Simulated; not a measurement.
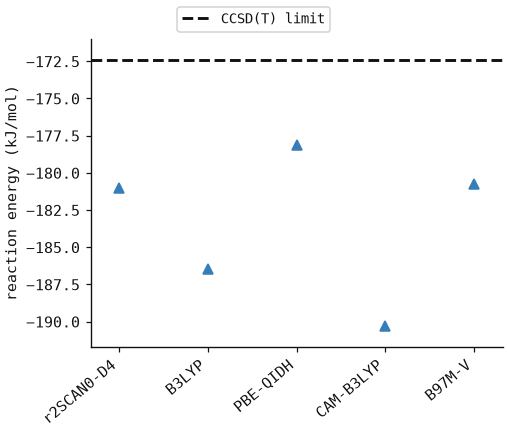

Electronic reaction energy of C₂H₈B₂O (CBBOC) + HF (F) → CH₄BFO (COBF) + CH₅B (BC) (SMILES in brackets) at several levels (functionals in def2-TZVPP unless a basis is named), isolated molecules at PBE0-D4 triple-zeta geometries, minima by their frequencies, no zero-point or thermal terms. The line is frozen-core CCSD(T) at the basis limit (MP2 extrapolated from triple and quadruple zeta, plus CCSD(T) less MP2 in a smaller set). PBE-QIDH holds a correlation term that converges slowly with the basis, so part of the distance to the limit is basis error. No dispersion term is added to B3LYP, PBE-QIDH and CAM-B3LYP. The limit lies 4.4 kJ/mol from CCSD(T)/def2-TZVPP, so the line itself is uncertain by a part of that.

> Which level comes closest to the line (CCSD(T) limit), and which misses most?

Closest PBE-QIDH (−178.2 kJ/mol), against −172.4 kJ/mol; farthest CAM-B3LYP (−190.3 kJ/mol).

> Give the values.

```tsv
level	kJ/mol	less CCSD(T) limit
r2SCAN0-D4	−181.0	−8.6
B3LYP	−186.5	−14.1
PBE-QIDH	−178.2	−5.7
CAM-B3LYP	−190.3	−17.9
B97M-V	−180.7	−8.3
CCSD(T) limit	−172.4	0.0
```

Note: one conformer of each flexible molecule.
